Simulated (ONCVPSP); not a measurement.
# Pseudopotential generation for Si: ONCV, revPBE

Aim: build the potential from the settings below, then test how well it stands in for the atom: other configurations, scattering, ghost states and the plane-wave cutoff that it needs.

The numbers are computed with ONCVPSP 4.0.1 (revPBE, scalar-relativistic, spin-unpolarised reference atom).

## (1) Settings

The settings as typed:

| Quantity | Value |
| --- | --- |
| element | silicon (Si, Z = 14) |
| type | optimised norm-conserving Vanderbilt (ONCV) |
| frozen core | [Ne] |
| valence charge | 4 |
| reference configuration | 3s2 3p2 |
| partial waves | 3s: rc 1.65 bohr, ncon 4, nbas 7, qcut 4.8 1/bohr, 2 projectors, debl 2.8 Ha; 3p: rc 2.00 bohr, ncon 4, nbas 9, qcut 4.6 1/bohr, 2 projectors, debl 2.7 Ha; d scattering state at 0.22 Ha: rc 2.00 bohr, ncon 4, nbas 8, qcut 5.4 1/bohr, 2 projectors, debl 0.6 Ha |
| local potential | polynomial inside 1.15 bohr (lpopt 5, dvloc0 -1 Ha) |
| core correction | not asked for |

The nodes and maxima of the atom's own shells, from an earlier all-electron run, set the scale for the radii.

All-electron outer shells of the reference configuration (revPBE, scalar-relativistic, ld1.x):

```tsv
shell	level (eV)	outermost node (bohr)	outermost maximum (bohr)
2s	-139.61	0.15	0.45
2p	-95.53	–	0.39
3s	-10.78	0.72	1.80
3p	-4.06	0.72	2.17
```

## (2) Generation

Input file Si.dat:

```
# ATOM AND REFERENCE CONFIGURATION
# atsym  z   nc   nv     iexc    psfile
  Si 14.00    3    2  -102130      upf
#
#   n    l    f
    1    0    2.00
    2    0    2.00
    2    1    6.00
    3    0    2.00
    3    1    2.00
#
# PSEUDOPOTENTIAL AND OPTIMIZATION
# lmax
    2
#
#   l,   rc,      ep,       ncon, nbas, qcut
    0    1.65    0.00    4    7    4.80
    1    2.00    0.00    4    9    4.60
    2    2.00    0.22    4    8    5.40
#
# LOCAL POTENTIAL
# lloc, lpopt,  rc(5),   dvloc0
    4    5    1.15   -1.00
#
# VANDERBILT-KLEINMAN-BYLANDER PROJECTORs
# l, nproj, debl
    0    2    2.80
    1    2    2.70
    2    2    0.60
#
# MODEL CORE CHARGE
# icmod, fcfact, rcfact
    0    0.00    0.00
#
# LOG DERIVATIVE ANALYSIS
# epsh1, epsh2, depsh
   -2.00    5.00    0.02
#
# OUTPUT GRID
# rlmax, drl
    6.00    0.01
#
# TEST CONFIGURATIONS
# ncnf
    4
# nvcnf
#   n    l    f
    2
    3    0    2.00
    3    1    1.00
#
    2
    3    0    2.00
    3    1    0.00
#
    2
    3    0    1.00
    3    1    0.00
#
    2
    3    0    1.00
    3    1    2.00
#
```

The run is started by

```
oncvpsp.x < Si.dat > Si.out
```

The output, Si.out (without the consistency checks and plot data):

```text
ONCVPSP  (Optimized Norm-Conservinng Vanderbilt PSeudopotential)
scalar-relativistic version 4.0.1

#   n    l    f        energy (Ha)
    1    0    2.00    -6.5646585E+01
    2    0    2.00    -5.1307068E+00
    2    1    6.00    -3.5105173E+00
    3    0    2.00    -3.9623906E-01
    3    1    2.00    -1.4922365E-01

Reference configufation results
  iterations    22
  all-electron total energy (Ha)   -2.89928089D+02

Begin loop to  construct optimized pseudo wave functions
and semi-local pseudopoentials for all angular momenta

   Wellstate for l =  0  n =  5
     eigenvalue =   2.4038
     asymptotic potential =   2.9038
     half-point radius =  3.5184

Calculating optimized projector #   1

 for l=   0

    Fraction of norm inside rc  0.288294
    Optimizing pswf for qcut=   4.81 a_B^-1,  ecut=  11.56 Ha
    Residual kinetic energy error=  2.12D-05 Ha

    Energy error per electron        Cutoff
         Ha          eV             Ha
         0.01000     0.27211        5.33
         0.00100     0.02721        8.14
         0.00010     0.00272       10.28
         0.00001     0.00027       15.14

Calculating optimized projector #   2

 for l=   0

    Fraction of norm inside rc  0.110562
    Optimizing pswf for qcut=   4.81 a_B^-1,  ecut=  11.56 Ha
    Residual kinetic energy error=  1.08D-03 Ha

    Energy error per electron        Cutoff
         Ha          eV             Ha
         0.01000     0.27211        7.91
         0.00100     0.02721       14.87
         0.00010     0.00272       58.40
         0.00001     0.00027       68.90

   Wellstate for l =  1  n =  5
     eigenvalue =   2.5508
     asymptotic potential =   3.0508
     half-point radius =  3.6406

Calculating optimized projector #   1

 for l=   1

    Fraction of norm inside rc  0.280655
    Optimizing pswf for qcut=   4.60 a_B^-1,  ecut=  10.57 Ha
    Residual kinetic energy error=  9.65D-06 Ha

    Energy error per electron        Cutoff
         Ha          eV             Ha
         0.01000     0.27211        2.03
         0.00100     0.02721        3.10
         0.00010     0.00272        7.82
         0.00001     0.00027       10.94

Calculating optimized projector #   2

 for l=   1

    Fraction of norm inside rc  0.149502
    Optimizing pswf for qcut=   4.60 a_B^-1,  ecut=  10.57 Ha
    Residual kinetic energy error=  1.66D-04 Ha

    Energy error per electron        Cutoff
         Ha          eV             Ha
         0.01000     0.27211        5.75
         0.00100     0.02721        9.01
         0.00010     0.00272       11.43
         0.00001     0.00027       32.08

   Wellstate for l =  2  n =  3
     eigenvalue =   0.2200
     asymptotic potential =   0.7200
     half-point radius =  5.1637

   Wellstate for l =  2  n =  4
     eigenvalue =   0.8200
     asymptotic potential =   1.3200
     half-point radius =  4.9889

Calculating optimized projector #   1

 for l=   2

    Fraction of norm inside rc  0.178116
    Optimizing pswf for qcut=   5.39 a_B^-1,  ecut=  14.54 Ha
    Residual kinetic energy error=  5.12D-05 Ha

    Energy error per electron        Cutoff
         Ha          eV             Ha
         0.01000     0.27211        6.01
         0.00100     0.02721       10.20
         0.00010     0.00272       13.62
         0.00001     0.00027       38.53

Calculating optimized projector #   2

 for l=   2

    Fraction of norm inside rc  0.252052
    Optimizing pswf for qcut=   5.39 a_B^-1,  ecut=  14.54 Ha
    Residual kinetic energy error=  2.82D-04 Ha

    Energy error per electron        Cutoff
         Ha          eV             Ha
         0.01000     0.27211        8.81
         0.00100     0.02721       12.76
         0.00010     0.00272       16.78
         0.00001     0.00027       36.66

Construct Vanderbilt / Kleinmman-Bylander projectors

B matrix Hermiticity error, ll=   0
   1   2   -1.2607E-04

  Orthonormal projector coefficients  6.7035E+00  8.0427E-01

B matrix Hermiticity error, ll=   1
   1   2   -8.7867E-05

  Orthonormal projector coefficients  3.2951E+00  3.7025E-01

B matrix Hermiticity error, ll=   2
   1   2    1.1121E-05

  Orthonormal projector coefficients -2.4647E+00 -1.0673E+00

Pseudoatom total energy   -3.740759

Diagnostic tests using Vanderbilt-Kleinman-Bylander pseudopotentials
  1 or more projectors used as specified by nproj input data

   l    rcore       rmatch      e in        delta e   norm test  slope test

   0   1.6550661   1.7053175  -0.3962391  -0.0000015   1.0000212   0.9999938
   0   1.6550661   1.7053175   2.4037609   0.0000006   1.0002351   1.0002351

   1   2.0042446   2.0650978  -0.1492236   0.0000001   1.0000132   0.9999913
   1   2.0042446   2.0650978   2.5507764   0.0000223   1.0001350   1.0001350

   2   2.0042446   2.0650978   0.2200000   0.0000039   1.0000311   1.0000311
   2   2.0042446   2.0650978   0.8200000   0.0000043   1.0000616   1.0000616

 Testing for bound ghosts
   n   l    E NL Schr. Eq   E Basis Diag.   E Cutoff

   1   0       -0.396241       -0.386089     67.99

   2   1       -0.149224       -0.137230     97.90

 Testing for highly-localized positive-energy ghosts
       l    <radius>/rc     E Basis Diag.   E Cutoff

       0        0.584229        4.899371     67.99  WARNING - GHOST(+)

Test configuration 0

   n   l     f        eae           eps        diff
   1   0  2.0000  -65.64658546
   2   0  2.0000   -5.13070678
   2   1  6.0000   -3.51051729
   3   0  2.0000   -0.39623906   -0.39624053   -1.46D-06
   3   1  2.0000   -0.14922365   -0.14922353    1.15D-07

    Total energies and differences
      AE_ref= -2.89928089D+02  AE_tst= -2.89928089D+02  dif=  0.00D+00
      PS_ref= -3.74075922D+00  PS_tst= -3.74075922D+00  dif=  2.66D-15
      PSP excitation error= -2.66D-15

Test configuration 1

   n   l     f        eae           eps        diff
   1   0  2.0000  -66.00240665
   2   0  2.0000   -5.47988550
   2   1  6.0000   -3.86024793
   3   0  2.0000   -0.69847731   -0.69868553   -2.08D-04
   3   1  1.0000   -0.42765731   -0.42791493   -2.58D-04

    Total energies and differences
      AE_ref= -2.89928089D+02  AE_tst= -2.89644325D+02  dif=  2.84D-01
      PS_ref= -3.74075922D+00  PS_tst= -3.45688412D+00  dif=  2.84D-01
      PSP excitation error= -1.11D-04

Test configuration 2

   n   l     f        eae           eps        diff
   1   0  2.0000  -66.45099010
   2   0  2.0000   -5.91330738
   2   1  6.0000   -4.29479165
   3   0  2.0000   -1.04681656   -1.04761295   -7.96D-04

    Total energies and differences
      AE_ref= -2.89928089D+02  AE_tst= -2.89057557D+02  dif=  8.71D-01
      PS_ref= -3.74075922D+00  PS_tst= -2.86950625D+00  dif=  8.71D-01
      PSP excitation error= -7.21D-04

Test configuration 3

   n   l     f        eae           eps        diff
   1   0  2.0000  -67.03025832
   2   0  2.0000   -6.46733994
   2   1  6.0000   -4.84990946
   3   0  1.0000   -1.44543955   -1.44389203    1.55D-03

    Total energies and differences
      AE_ref= -2.89928089D+02  AE_tst= -2.87812570D+02  dif=  2.12D+00
      PS_ref= -3.74075922D+00  PS_tst= -1.62414290D+00  dif=  2.12D+00
      PSP excitation error= -1.10D-03

Test configuration 4

   n   l     f        eae           eps        diff
   1   0  2.0000  -66.06337321
   2   0  2.0000   -5.53926510
   2   1  6.0000   -3.91916405
   3   0  1.0000   -0.72502710   -0.72496178    6.53D-05
   3   1  2.0000   -0.45084284   -0.45094982   -1.07D-04

    Total energies and differences
      AE_ref= -2.89928089D+02  AE_tst= -2.89371778D+02  dif=  5.56D-01
      PS_ref= -3.74075922D+00  PS_tst= -3.18443625D+00  dif=  5.56D-01
      PSP excitation error= -1.19D-05
```

It took 2.9 s on 1 thread, shared host.

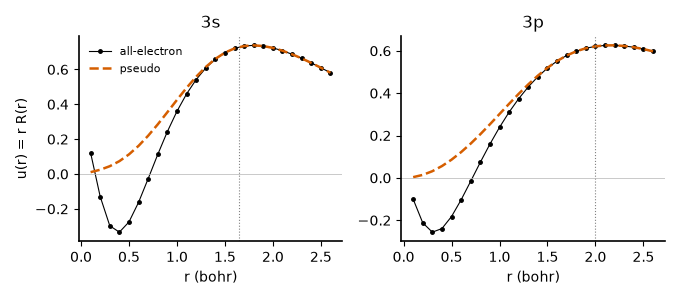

Bound waves of the atom and their pseudo partners (3s, 3p), with the matching radii dotted. The curves join 26 sampled radii.

## (3) The configuration tests of the same run

Excitation and ionisation energies from 3s2 3p2, with the error of the potential.

```csv
valence configuration,charge,ΔE all-electron (eV),error AE − PS (meV)
3s2 3p1,+1,7.722,-3.0
3s2 3p0,+2,23.688,-20
3s1 3p0,+3,57.566,-30
3s1 3p2,+1,15.138,-0.3
```

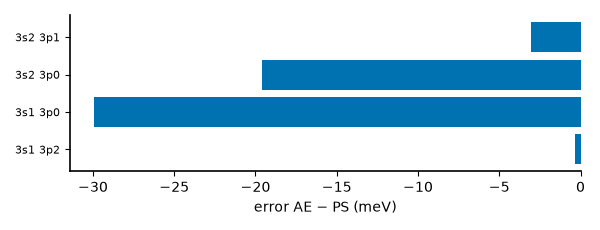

Error of the potential in each test configuration.

## (4) Scattering by logarithmic derivatives

Taken from the files of the generation run. The phase is arctan(r·R′/R) of the radial function R, unwrapped, with energies in Ha. A pole is an energy at which the radial function vanishes at the test radius. The pseudo phase is shifted by a multiple of π to meet the all-electron one at the reference energy. Levels narrower than the energy grid can be missing from the poles. The last column is the largest difference on the grid between −0.5 and +0.5 Ha.

```tsv
channel	radius (bohr)	reference (Ha)	poles AE	poles PS	window around the reference with phases within 0.05 rad (Ha)	largest difference near zero (rad)
s	1.67	-0.40	2.37	2.37	below 4.2	0.001
p	2.03	-0.15	1.43	1.43	below 3.5	0.000
d	2.03	0.22	1.76	1.76	below 3.2	0.000
```

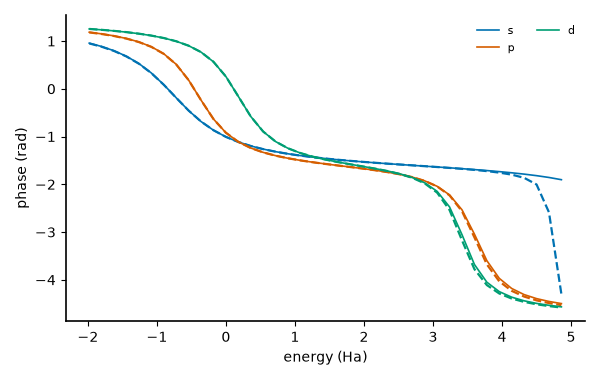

All-electron (solid) and pseudo (dashed) phases against energy.

## (5) Convergence and ghost test

From the same output: the cutoffs (Ha) at which the residual kinetic energy of the hardest occupied pseudo-wave falls to 1 and 0.1 mHa per electron are 8.1 Ha and 10 Ha.

The program's own ghost test: no bound ghost flagged; GHOST(+) flagged for s at 133.3 eV.

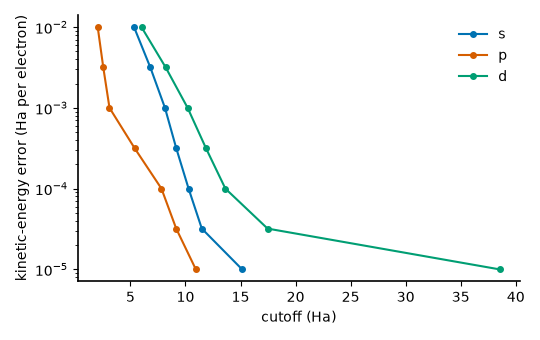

Convergence profile of the first projector's wave in each channel.

## (6) Summary of results

| quantity | value |
| --- | --- |
| cutoffs for 1 and 0.1 mHa per electron, occupied waves | 8.1 Ha and 10 Ha |
| bound ghosts | none found |
| GHOST(+) flags | s at 133 eV |
| largest test error (AE − PS) | -30 meV, for 3s1 3p0 |
| largest phase difference near zero energy, channels read | 0.001 rad |

In words: By total energies transferability is fair: the largest error is 30 meV on 57.6 eV, for 3s1 3p0. That test lies far up in energy; among those under 40 eV, nearer to bonding, the largest error is 20 meV. By its cutoff, 8.1 Ha for the looser tolerance, it is soft on the atom at that tolerance. At the looser tolerance the 3s wave is the slowest; 3p needs 3 Ha. That counts occupied waves only; other projectors can need more. It is free of bound ghosts as far as tested. Near zero energy the phases of the channels with partial waves agree within 0.001 rad. The program also flags highly localised states, GHOST(+) (s). These are tests on the free atom; a crystal test is still owed.
